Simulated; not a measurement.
# Run report: Sc2F3, single-point calculation (part 1 of 3)

System: Sc2F3 (R-3m, 5 atoms in the cell).
Method: DFT r2SCAN, scalar-relativistic, plane waves, PAW, spin-polarised.

The structure was made by swapping elements on the sites of another compound; it need not be a known phase. It belongs to a series of runs on one base structure; here: tetradymite type (R-3m, No. 166).

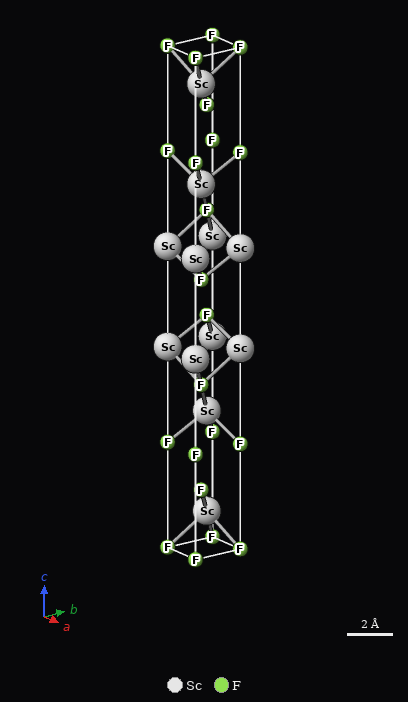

*The structure (ball-and-stick view of the cell 3 times as large as that of the calculation, set on its symmetry axes, seen slightly off an axis).*

Near neighbours in the crystal (not all of them lie inside the picture): Sc has 6 F at 2.31 to 2.44 Å; F has 6 Sc at 2.44 Å; F has 3 Sc at 2.31 Å.

**Input file**
```yaml
crystal:
  lattice:
    - [1.644761347, 0.9496034064, 7.6243031577]
    - [-1.644761347, 0.9496034064, 7.6243031577]
    - [0.0, -1.8992068128, 7.6243031577]
  atoms:
    - { symbol: Sc, position: [0.4, 0.4, 0.4] }
    - { symbol: Sc, position: [0.6, 0.6, 0.6] }
    - { symbol: F, position: [0.0, 0.0, 0.0], spin: 1.0 }
    - { symbol: F, position: [0.2095, 0.2095, 0.2095], spin: 1.0 }
    - { symbol: F, position: [0.7905, 0.7905, 0.7905], spin: 1.0 }
basis:
  ecutwfc: 500
kpoints:
  mp_grid: { grid: [6, 6, 6] }
hamiltonian:
  xc: r2scan
scf:
  occupations: { method: gaussian, width: 0.1 }
  lower_state_search: "off"
output:
  forces: true
  stress: true
  eigenvalues: true
  populations: true
magnetization:
  spin_polarized: true
```

Hardware: 1 thread of Intel Xeon @ 2.50GHz (Skylake/Cascade Lake), 192 GiB of memory available, shared host.

Launched with:
```bash
dft run input.yaml --threads 1 --pin off --max-ram 2560MiB --backend cpu --events-out ev --progress --plain --runs-dir out
```

**Log**
```
basis.fft_grid_basis auto: the FFT boxes are laid along the combinations [[1, 0, -1], [0, 1, -1], [0, 0, 1]] of the cell's own vectors, 3.290, 3.290 and 7.857 Å long. The dense box has 24×24×60 points. Along the cell's own vectors, as sized, it would have 60×60×60, 6.25 times as many. Of the 12 symmetry operations that the crystal satisfies within crystal.symmetry.tolerance (time reversal apart; of a slab, those that keep its plane) the dense box along the cell's own vectors carries 12, and the one as laid loses 8 of those. basis.fft_grid_basis: typed keeps the cell's own vectors: state it where this run's energies or levels are differenced outside the engine with another run's, or held beside a run that keeps those vectors.
Engine: dft, x86_64-unknown-linux-gnu
Pseudopotentials: kind: paw
Pseudopotential: Sc, paw, valence charge 11, recommended cutoff 500 eV (meta_gga), Sc.paw
Pseudopotential: F, paw, valence charge 7, recommended cutoff 500 eV (meta_gga), F.paw
Functional definition: r2SCAN
  parameter k0 = 0.174
  parameter k1 = 0.065
  parameter a1 = 4.9479
  exchange = r2scan_x(k0 = k0, k1 = k1, a1 = a1)
  correlation = r2scan_c
Crystal: 5 atoms, lattice volume = 71.449 Å³
Basis set: ecut = 500 eV, 1791 PW (Γ), FFT grids on a1−a3, a2−a3, a3, exchange–correlation on 96×96×240 points (64 copies of the dense FFT grid, shifted against one another)
Bands: 28, of which v1, the nominal top of the filled ones, is band 22 counted from 1 (21 counted from 0)
Symmetry: 12 space group operations
Space group: R-3m (ITA 166), of the structure as read, at distance tolerance 4.1e-5 Å
Magnetic group: BNS 166.97 (UNI 1327), of the structure as read, at distance tolerance 4.1e-5 Å
k-points: 32 of 216
Non-local potential: Sc, projectors of the file, l = 0: 3, l = 1: 2, l = 2: 3, l = 3: 1
Non-local potential: F, projectors of the file, l = 0: 2, l = 1: 2, l = 2: 1
PAW form: soft (Blöchl's): semilocal exchange-correlation on the pseudo side does not see the compensation charge
PAW frozen core: Sc, regenerated for the run's functional (the file was generated under x = pbe(κ = 0.804, μ = 0.2195149727645171), c = pbe(β = 0.06672455060314922))
PAW frozen core: F, regenerated for the run's functional (the file was generated under x = pbe(κ = 0.804, μ = 0.2195149727645171), c = pbe(β = 0.06672455060314922))
PAW one-centre angular grid: Sc, 590 points (default); XC on 160 Gauss nodes
PAW one-centre angular grid: F, 302 points (default); XC on 160 Gauss nodes
Initial density: superposition of atomic densities (chi_scale 0.1, normalization cell, long waves 39 % of neutral atoms (reshape's long-wave potential 1.39 eV rms, cloud 2.27 Å wide))
Starting moments: Σ|m| = 3 μB on 3 of 5 sites
Initial wavefunctions: pseudopotential atomic-orbital guess
Functional: x = r2scan, c = r2scan; τ floored in thin density (d = 2e-4 eV/Å³)
```

Timing: the r2SCAN single point behind this (5 atoms in its input) took 77 s of wall time on one thread of Intel Xeon Platinum 8259CL (Skylake/Cascade Lake). The machine was shared with other jobs. The program was a development build.
